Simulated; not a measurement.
# Au(100) / 4.5 Å vacuum / Au(100): how long must the leads be?

Aim: the cost and the error of short leads in a biased run of Au(100) / 4.5 Å vacuum / Au(100).

Program: an electronic-structure code. Level of theory: plane-wave DFT, PBE, PAW files; density and current solved under bias between two reservoirs (Landauer), atoms on ideal sites. Results are calculated unless marked as measured.

## 1. The structure

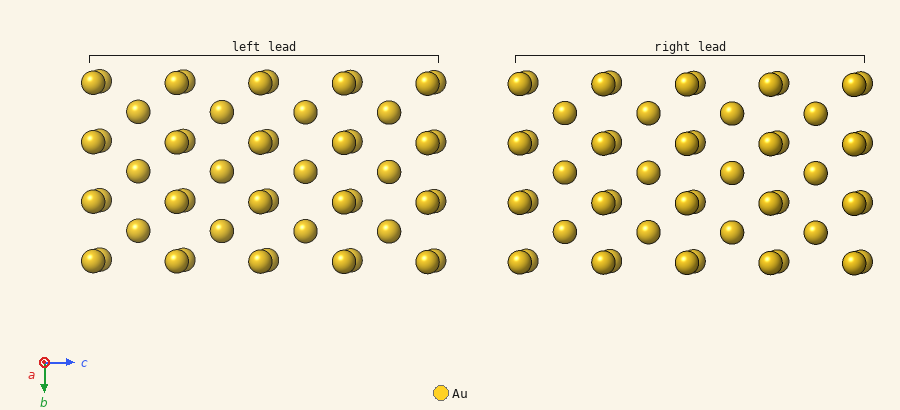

Start, viewed from the side, with the c axis across the page; gold yellow. 1×3×1 cells are drawn. Some periodic images of atoms are drawn too.

The cell holds 18 atoms: 18 Au. Its edges and angles: a = 2.884 Å, b = 2.884 Å, c = 51.126 Å, α = 90.0°, β = 90.0°, γ = 90.0°. It derives from Au. Regions: left lead, 9 atoms (9 Au); right lead, 9 atoms (9 Au). Vacuum lies along c.

## 2. Leads of 16.3 Å

The density is solved on a 7×7 mesh with one point along the slab's normal, since vacuum closes the cell; the transmission takes a finer 14×14 mesh, because tunnelling weighs small parts of the zone. The current is taken at 300 K, and the energy step of 0.036 eV resolves that Fermi function; the density is filled with the wider smearing of 0.1 eV, which the coarser mesh needs. The outer part of each lead acts as a reservoir. Here each lead spans 16.3 Å between its outer planes; longer leads screen the junction better and cost more bands and plane waves.

Input file input.yaml:

```yaml
crystal:
  lattice:
    - [2.8837582304, 0.0, 0.0]
    - [0.0, 2.8837582304, 0.0]
    - [0.0, 0.0, 51.126]
  atoms:
    - { symbol: Au, position: [0.0, 0.0, 0.1369166373] }
    - { symbol: Au, position: [0.5, 0.5, 0.1768009428] }
    - { symbol: Au, position: [0.0, 0.0, 0.2166852482] }
    - { symbol: Au, position: [0.5, 0.5, 0.2565695537] }
    - { symbol: Au, position: [0.0, 0.0, 0.2964538591] }
    - { symbol: Au, position: [0.5, 0.5, 0.3363381645] }
    - { symbol: Au, position: [0.0, 0.0, 0.37622247] }
    - { symbol: Au, position: [0.5, 0.5, 0.4161067754] }
    - { symbol: Au, position: [0.0, 0.0, 0.4559910809] }
    - { symbol: Au, position: [0.0, 0.0, 0.5440089191] }
    - { symbol: Au, position: [0.5, 0.5, 0.5838932246] }
    - { symbol: Au, position: [0.0, 0.0, 0.62377753] }
    - { symbol: Au, position: [0.5, 0.5, 0.6636618355] }
    - { symbol: Au, position: [0.0, 0.0, 0.7035461409] }
    - { symbol: Au, position: [0.5, 0.5, 0.7434304463] }
    - { symbol: Au, position: [0.0, 0.0, 0.7833147518] }
    - { symbol: Au, position: [0.5, 0.5, 0.8231990572] }
    - { symbol: Au, position: [0.0, 0.0, 0.8630833627] }
kpoints:
  mp_grid: { grid: [7, 7, 1] }
hamiltonian:
  xc: pbe
scf:
  occupations: { method: fermi_dirac, width: 0.1 }
  max_iter: 80
output:
  current_voltage:
    leads: [[3, 5], [12, 14]]
    bias: [0.5]
    kmesh: [14, 14]
    de: 0.036
    electrode_ends: [8, 9]
  write_potential: true
  write_density: true
  volumetric_format: npy
```

Command:

```
dft run input.yaml --threads 4 --pin off --max-ram 15360MiB --backend cpu --events-out ev --progress --plain --runs-dir out
```

Numbers of over 12 decimals in the logs are rounded to 6 here.

The program printed:

```text
Engine: dft, aarch64-unknown-linux-gnu
Pseudopotentials: kind: paw
Pseudopotential: Au, paw, valence charge 19, recommended cutoff 420 eV (normal), Au.paw
Functional definition: PBE
  parameter kappa = 0.804
  parameter beta = 0.066725
  exchange = pbe_x(kappa = kappa, mu = beta*pi^2/3)
  correlation = pbe_c(beta = beta)
Crystal: 18 atoms, lattice volume = 425.167 Å³
Basis set: ecut = 420 eV, 8263 PW (Γ)
Bands: 206, of which v1, the nominal top of the filled ones, is band 171 counted from 1 (170 counted from 0)
Symmetry: 16 space group operations
Space group: P4/mmm (ITA 123), of the structure as read, at distance tolerance 7.5e-5 Å
k-points: 10 of 49
Non-local potential: Au, projectors of the file, l = 0: 3, l = 1: 2, l = 2: 2, l = 3: 1
PAW form: soft (Blöchl's): semilocal exchange-correlation on the pseudo side does not see the compensation charge
PAW one-centre angular grid: Au, 590 points (default); XC on 64 Gauss nodes
Initial density: superposition of atomic densities (neutral atoms: chi_scale 0, normalization atom), corrected by the library's trained network
Initial wavefunctions: pseudopotential atomic-orbital guess
Functional: x = pbe(κ = 0.804, μ = 0.219515), c = pbe(β = 0.066725)
SCF iter   1: F=—  HF=-236686.187319 eV  |F-HF|=—  |Δ(HF+E_count)|=         —  Δρ=4.62e-3  dr2=4.06e0  ethr=1.77e-3  ⟨swp⟩=6.2  Hψ=7735  notcnv=0  defer=135
preconditioner: auto → LDOS  [metal: Δε(μ)=0.138 eV  Ē_g=9.897 eV  σ=0.100 eV  W_gap=0.33  n_scr=142 (ndim 8)  ℏωp=25.3 eV  f_vac=0.251  D(μ)=4.16/eV (n_scr^D=20)  β→1.0]
SCF iter   2: F=—  HF=-236686.072456 eV  |F-HF|=—  |Δ(HF+E_count)|=   1.15e-1  Δρ=2.20e-3  dr2=2.32e-1  ethr=1.19e-3  ⟨swp⟩=1.8  Hψ=2416  notcnv=0  defer=174
SCF iter   3: F=—  HF=-236686.060330 eV  |F-HF|=—  |Δ(HF+E_count)|=   1.21e-2  Δρ=4.67e-4  dr2=2.25e-3  ethr=6.77e-5  ⟨swp⟩=1.8  Hψ=1956  notcnv=0  defer=180
SCF iter   4: F=—  HF=-236686.060940 eV  |F-HF|=—  |Δ(HF+E_count)|=   6.10e-4  Δρ=1.75e-4  dr2=4.78e-4  ethr=6.58e-7  ⟨swp⟩=3.6  Hψ=4485  notcnv=0  defer=178
SCF iter   5: F=—  HF=-236686.060878 eV  |F-HF|=—  |Δ(HF+E_count)|=   6.22e-5  Δρ=7.82e-5  dr2=4.31e-5  ethr=1.40e-7  ⟨swp⟩=2.0  Hψ=2895  notcnv=0  defer=178
SCF iter   6: F=—  HF=-236686.060369 eV  |F-HF|=—  |Δ(HF+E_count)|=   5.09e-4  Δρ=2.22e-5  dr2=4.91e-6  ethr=1.26e-8  ⟨swp⟩=2.3  Hψ=3153  notcnv=0  defer=177
SCF iter   7: F=—  HF=-236686.060369 eV  |F-HF|=—  |Δ(HF+E_count)|=   7.07e-8  Δρ=6.95e-6  dr2=2.72e-7  ethr=1.43e-9  ⟨swp⟩=2.8  Hψ=3107  notcnv=0  defer=177
SCF iter   8: F=-236686.060369 eV  HF=-236686.060369 eV  |F-HF|=2.63e-8  |Δ(HF+E_count)|=   2.15e-8  Δρ=2.49e-6  dr2=5.01e-8  ethr=2.92e-11  ⟨swp⟩=13.8  Hψ=9320  notcnv=0
SCF 1 converged in 8 iterations: F = -236686.060369 eV  dr2 = 5.01e-8
  greatest PAW one-centre occupation: 1.000 electrons in one spin orbital (limit 2), on the Au atom at site 15 (counted from 0), in its partial waves of l = 0
bias +0 V, iteration  1: dr2 9.30e-2 eV, mean Fermi level 13.4212 eV
bias +0 V, iteration  2: dr2 1.26e-2 eV, mean Fermi level 13.4140 eV
bias +0 V, iteration  3: dr2 2.92e-4 eV, mean Fermi level 13.4184 eV
bias +0 V, iteration  4: dr2 6.03e-6 eV, mean Fermi level 13.4185 eV
bias +0 V, iteration  5: dr2 8.37e-7 eV, mean Fermi level 13.4188 eV
bias +0 V, iteration  6: dr2 1.80e-7 eV, mean Fermi level 13.4189 eV
bias +0 V, iteration  7: dr2 6.05e-9 eV, mean Fermi level 13.4189 eV
bias +0.5 V, iteration  1: dr2 1.77e1 eV, mean Fermi level 13.4071 eV
bias +0.5 V, iteration  2: dr2 2.03e0 eV, mean Fermi level 13.4151 eV
bias +0.5 V, iteration  3: dr2 6.97e-2 eV, mean Fermi level 13.4181 eV
bias +0.5 V, iteration  4: dr2 1.24e-3 eV, mean Fermi level 13.4175 eV
bias +0.5 V, iteration  5: dr2 3.08e-5 eV, mean Fermi level 13.4170 eV
bias +0.5 V, iteration  6: dr2 4.78e-6 eV, mean Fermi level 13.4171 eV
bias +0.5 V, iteration  7: dr2 1.89e-6 eV, mean Fermi level 13.4170 eV
bias +0.5 V, iteration  8: dr2 8.62e-8 eV, mean Fermi level 13.4170 eV
transmission: 107 of 1044 steps passed
transmission: 215 of 1044 steps passed
[...]
transmission: 1044 of 1044 steps passed
WARN: The output density's exchange-correlation potential varies sharply where the density is thin. Do not read a vacuum level from v_tot or v_xc, or from such a field of the output density. On a cell that repeats whose density bears no net charge and no dipole along the vacuum's axis use v_es (v_loc + v_h of the components); under efield.dipole_correction with no amplitude use v_es + v_field, which holds any externa [...]
SCF converged after 8 iterations
Free energy (F): -236686.060369 eV
Harris-Foulkes:  -236686.060369 eV  (|F-HF|=2.63e-8)
Internal energy: -236685.918483 eV  (E = F + TS)
E sigma→0 (E₀):  -236685.989426 eV
Entropy (-TS):   -0.141886 eV (-7.883 meV/atom)
Fermi energy:    13.413226 eV
--- Per-component energies (eV) ---
  E_band       = -6135.895148
  E_kinetic    = 10891.468684
  E_local      = -531644.529084  (includes V_loc(G=0)·N_el)
  E_nonlocal   = 1338.206315
  E_hartree    = 262371.551581
  E_xc         = -4103.538920
  E_vxc        = -4953.156737  (∫ρ·V_xc dr)
  E_paw        = -174722.952955  (= ΣΔE_a)
  E_vpaw       = -6511.051523  (= ΣTr[D̂ρ^β])
  E_aug_tail   = 0.026680  (compensation charges beyond the density's cutoff)
  E_ewald      = 199183.849215
  E_smearing   = -0.141886  (= −TS)
  E_closure    = 0.000000  (closes the sum)
  Σ components = -236686.060369   (vs F -236686.060369, Δ=0.00e0)
--- Band table (eV; the first three rows and the last of 10) ---
  k-point 0: bands = [... 167 lower, 11.6335, 11.6345, 11.6345, 11.6357, 11.6359, 11.7653, 11.7653, 11.7667, ... 31 higher]
  k-point 1: bands = [... 167 lower, 11.5511, 11.5522, 11.6228, 11.7274, 11.7281, 11.7290, 11.7304, 12.4194, ... 31 higher]
  k-point 2: bands = [... 167 lower, 11.5918, 11.6095, 11.6110, 11.6362, 11.6376, 12.5458, 12.6875, 13.8623, ... 31 higher]
  k-point 9: bands = [... 167 lower, 15.3333, 15.6519, 15.6582, 16.1604, 16.2007, 16.5152, 16.5360, 16.8540, ... 31 higher]
--- Current–voltage curve ---
  leads      : [3, 5] from 7.00 to 23.31 and [12, 14] from 27.81 to 44.13 Å, reservoirs outside 17.31 and 33.81
  electrodes : end at 23.31 and 27.81 Å
  density    : 224 bands, filled at a thermal energy of 1.000e-1 eV; current at 300 K
  bias (V)   current (A)   every other point   every other energy   edges, levels   drop (V)   electrons moved   misfit (meV)   iterations
        +0      0.0000e0            0.0000e0             0.0000e0        0.0000e0     +0.000            0.00e0         1362.3   7
      +0.5     3.4369e-6           3.4821e-6            3.4373e-6      6.0513e-12     +0.459           9.77e-3         1378.0   8
  At 0 V the conductance is 6.8750e-6 S, 8.2671e13 S/m².
```

It took 2.8 min on 4 threads of Arm Neoverse V2, shared host; peak memory 2.8 GiB.

The run finished; it serves as a test, and its numbers are not taken as the result.

## 3. Leads of 22.4 Å

System of this step: Au(100) / 4.5 Å vacuum / Au(100). The cell holds 24 atoms: 24 Au. Cell: a = 2.884 Å, b = 2.884 Å, c = 63.361 Å, α = 90.0°, β = 90.0°, γ = 90.0°. It derives from Au. Regions: left lead, 12 atoms (12 Au); right lead, 12 atoms (12 Au). Vacuum lies along c.

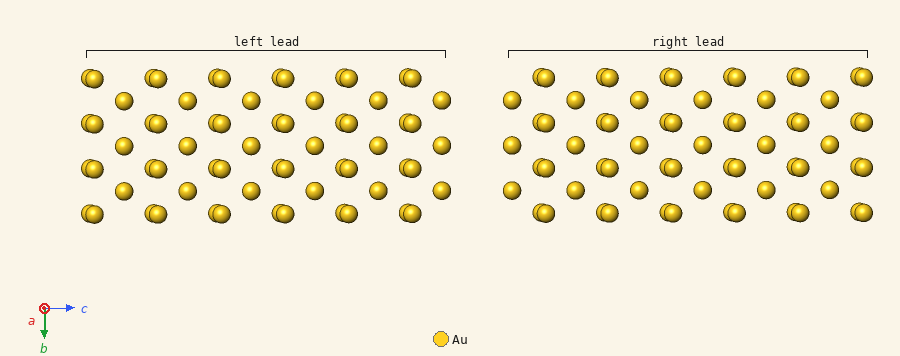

The cell of this step (gold yellow). 1×3×1 cells are drawn. Some periodic images of atoms are drawn too.

Input file input.yaml:

```yaml
crystal:
  lattice:
    - [2.8837582304, 0.0, 0.0]
    - [0.0, 2.8837582304, 0.0]
    - [0.0, 0.0, 63.36075]
  atoms:
    - { symbol: Au, position: [0.0, 0.0, 0.1104784902] }
    - { symbol: Au, position: [0.5, 0.5, 0.142661269] }
    - { symbol: Au, position: [0.0, 0.0, 0.1748440478] }
    - { symbol: Au, position: [0.5, 0.5, 0.2070268265] }
    - { symbol: Au, position: [0.0, 0.0, 0.2392096053] }
    - { symbol: Au, position: [0.5, 0.5, 0.2713923841] }
    - { symbol: Au, position: [0.0, 0.0, 0.3035751629] }
    - { symbol: Au, position: [0.5, 0.5, 0.3357579416] }
    - { symbol: Au, position: [0.0, 0.0, 0.3679407204] }
    - { symbol: Au, position: [0.5, 0.5, 0.4001234992] }
    - { symbol: Au, position: [0.0, 0.0, 0.4323062779] }
    - { symbol: Au, position: [0.5, 0.5, 0.4644890567] }
    - { symbol: Au, position: [0.5, 0.5, 0.5355109433] }
    - { symbol: Au, position: [0.0, 0.0, 0.5676937221] }
    - { symbol: Au, position: [0.5, 0.5, 0.5998765008] }
    - { symbol: Au, position: [0.0, 0.0, 0.6320592796] }
    - { symbol: Au, position: [0.5, 0.5, 0.6642420584] }
    - { symbol: Au, position: [0.0, 0.0, 0.6964248371] }
    - { symbol: Au, position: [0.5, 0.5, 0.7286076159] }
    - { symbol: Au, position: [0.0, 0.0, 0.7607903947] }
    - { symbol: Au, position: [0.5, 0.5, 0.7929731735] }
    - { symbol: Au, position: [0.0, 0.0, 0.8251559522] }
    - { symbol: Au, position: [0.5, 0.5, 0.857338731] }
    - { symbol: Au, position: [0.0, 0.0, 0.8895215098] }
kpoints:
  mp_grid: { grid: [7, 7, 1] }
hamiltonian:
  xc: pbe
scf:
  occupations: { method: fermi_dirac, width: 0.1 }
  max_iter: 80
output:
  current_voltage:
    leads: [[5, 7], [17, 19]]
    bias: [0.5]
    kmesh: [14, 14]
    de: 0.036
    electrode_ends: [11, 12]
  write_potential: true
  write_density: true
  volumetric_format: npy
```

The program printed:

```text
[...]
Crystal: 24 atoms, lattice volume = 526.912 Å³
Basis set: ecut = 420 eV, 10247 PW (Γ)
Bands: 274, of which v1, the nominal top of the filled ones, is band 228 counted from 1 (227 counted from 0)
Symmetry: 16 space group operations
[...]
k-points: 10 of 49
[...]
SCF iter   1: F=—  HF=-315582.133340 eV  |F-HF|=—  |Δ(HF+E_count)|=         —  Δρ=4.52e-3  dr2=7.15e0  ethr=1.77e-3  ⟨swp⟩=5.8  Hψ=9989  notcnv=0  defer=200
[...]
SCF iter   8: F=-315581.970690 eV  HF=-315581.970690 eV  |F-HF|=9.31e-9  |Δ(HF+E_count)|=   4.22e-8  Δρ=1.42e-6  dr2=2.25e-8  ethr=2.19e-11  ⟨swp⟩=13.6  Hψ=12132  notcnv=0
SCF 1 converged in 8 iterations: F = -315581.970690 eV  dr2 = 2.25e-8
[...]
bias +0 V, iteration  1: dr2 1.46e-1 eV, mean Fermi level 14.8209 eV
bias +0 V, iteration  2: dr2 6.53e-3 eV, mean Fermi level 14.8178 eV
bias +0 V, iteration  3: dr2 8.65e-4 eV, mean Fermi level 14.8196 eV
bias +0 V, iteration  4: dr2 5.52e-5 eV, mean Fermi level 14.8200 eV
bias +0 V, iteration  5: dr2 5.42e-6 eV, mean Fermi level 14.8200 eV
bias +0 V, iteration  6: dr2 2.76e-7 eV, mean Fermi level 14.8201 eV
bias +0 V, iteration  7: dr2 1.97e-8 eV, mean Fermi level 14.8201 eV
bias +0.5 V, iteration  1: dr2 3.54e1 eV, mean Fermi level 14.8336 eV
bias +0.5 V, iteration  2: dr2 8.02e0 eV, mean Fermi level 14.8218 eV
bias +0.5 V, iteration  3: dr2 8.13e-3 eV, mean Fermi level 14.8216 eV
bias +0.5 V, iteration  4: dr2 1.98e-3 eV, mean Fermi level 14.8204 eV
bias +0.5 V, iteration  5: dr2 3.03e-5 eV, mean Fermi level 14.8204 eV
bias +0.5 V, iteration  6: dr2 3.81e-6 eV, mean Fermi level 14.8204 eV
bias +0.5 V, iteration  7: dr2 1.12e-7 eV, mean Fermi level 14.8204 eV
bias +0.5 V, iteration  8: dr2 1.73e-8 eV, mean Fermi level 14.8204 eV
transmission: 123 of 1224 steps passed
transmission: 250 of 1224 steps passed
[...]
transmission: 1332 of 1332 steps passed
[...]
SCF converged after 8 iterations
Free energy (F): -315581.970690 eV
[...]
Internal energy: -315581.769048 eV  (E = F + TS)
E sigma→0 (E₀):  -315581.869869 eV
Entropy (-TS):   -0.201641 eV (-8.402 meV/atom)
Fermi energy:    14.803402 eV
[...]
--- Band table (eV; the first three rows and the last of 10) ---
  k-point 0: bands = [... 224 lower, 13.0605, 13.0607, 13.1119, 13.1119, 13.1138, 13.1138, 13.1824, 13.1824, ... 42 higher]
  k-point 1: bands = [... 224 lower, 13.0051, 13.0055, 13.0118, 13.1299, 13.1489, 13.1495, 13.1522, 13.1536, ... 42 higher]
  k-point 2: bands = [... 224 lower, 13.0436, 13.0446, 13.0505, 13.0522, 13.2961, 13.3883, 14.1915, 14.3072, ... 42 higher]
  k-point 9: bands = [... 224 lower, 16.9383, 16.9413, 17.4779, 17.5072, 17.5075, 17.5177, 18.0328, 18.0648, ... 42 higher]
--- Current–voltage curve ---
[...]
electrodes : end at 29.43 and 33.93 Å
  density    : 286 bands, filled at a thermal energy of 1.000e-1 eV; current at 300 K
[...]
At 0 V the conductance is 6.9361e-6 S, 8.3406e13 S/m².
```

Wall time 4.3 min (4 threads); peak memory 4.1 GiB.

This step gave:

```yaml
free_energy: -315581.9707 eV
energy_at_zero_smearing: -315581.8699 eV
fermi_energy: 14.80 eV
conductance_at_0_v: 8.34e13 S/m²
conductance_at_0_v_per_cell: 0.08952 G₀
current_at_0p5_v: 3.46e-6 A
voltage_drop_at_0p5_v: 0.4621 V
cell_area: 8.316 Å²
i_v_at_the_lowest_positive_bias_per_cell: 0.08943 G₀
```

Cell area 8.316 Å². The current through one cell, I by bias:

```
bias (V)  current through one cell, I (μA)
   0.000                                 0
   0.500                              3.46
```

Curves for up to five of the biases; the window between the two Fermi levels is ±V/2. Transmission per spin, zone mean against energy, zero at the mean Fermi level; read off at these points:

```
energy (eV)     0 V   0.5 V
     -0.540       -  0.0739
     -0.432       -  0.0775
     -0.288  0.0801  0.0803
     -0.180  0.0834  0.0841
     -0.072  0.0870  0.0869
      0.000  0.0895  0.0903
      0.072  0.0922  0.0917
      0.180  0.0968  0.0961
      0.216  0.0980  0.0976
      0.288  0.0999   0.101
      0.432       -   0.108
      0.540       -   0.112
```

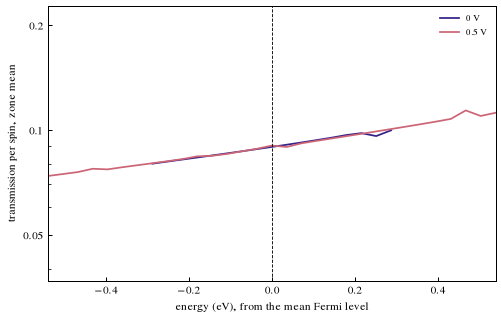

Transmission per spin, zone mean, plotted against energy.

Table of open channels of the leads at 0 V, zone mean by energy, zero at the Fermi level:

```
energy (eV)  channels left  channels right
     -0.288          0.883           0.883
     -0.252          0.862           0.862
     -0.216          0.862           0.862
     -0.180          0.883           0.883
     -0.144          0.903           0.903
     -0.108          0.903           0.903
     -0.072          0.903           0.903
     -0.036          0.903           0.903
      0.000          0.944           0.944
      0.036          0.944           0.944
      0.072          0.944           0.944
      0.108          0.944           0.944
      0.144          0.944           0.944
      0.180          0.944           0.944
      0.216          0.964           0.964
      0.252          0.985           0.985
      0.288          0.985           0.985
```

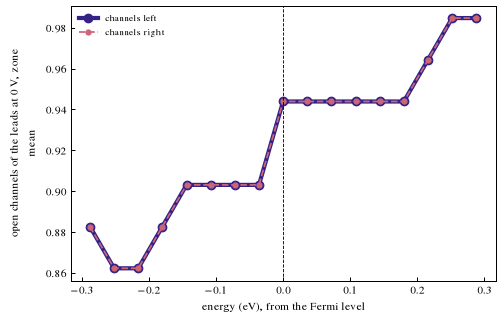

Open channels of the leads at 0 V, zone mean, plotted against energy.

Hartree potential energy less that at 0 V, planar mean, 0.5 V against z:

```
z (Å)  Hartree potential energy less that at 0 V, planar mean, 0.5 V (eV)
    0                                                            -0.00401
    5                                                               0.221
   10                                                               0.248
   15                                                               0.241
   20                                                               0.233
   25                                                               0.231
   30                                                               0.225
   35                                                              -0.221
   40                                                              -0.231
   45                                                              -0.231
   50                                                              -0.243
   55                                                              -0.245
   60                                                              -0.157
```

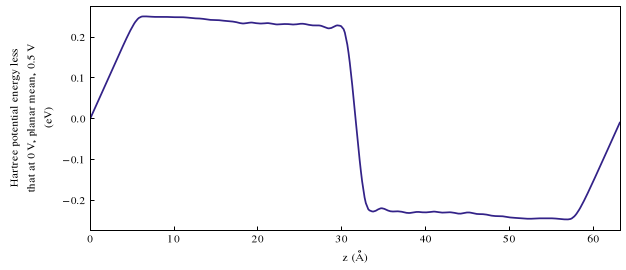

Hartree potential energy less that at 0 V, planar mean, 0.5 V, plotted against z.

The biased cycles converged, and the potential of a lead differs from one period to the next by at most 195 meV, more than the few hundredths of an eV wanted.

(Continued in part 2 of 2.)

[Logs are printed without paths, hosts, clocks, repeated set-up lines and the standing remarks that a program may print on its own settings, such as how far it seeks lower states.]

[Hosts, paths, dates, database ids (printed as entryN), source tags and the programs' standing remarks are cut or masked in the printed files.]
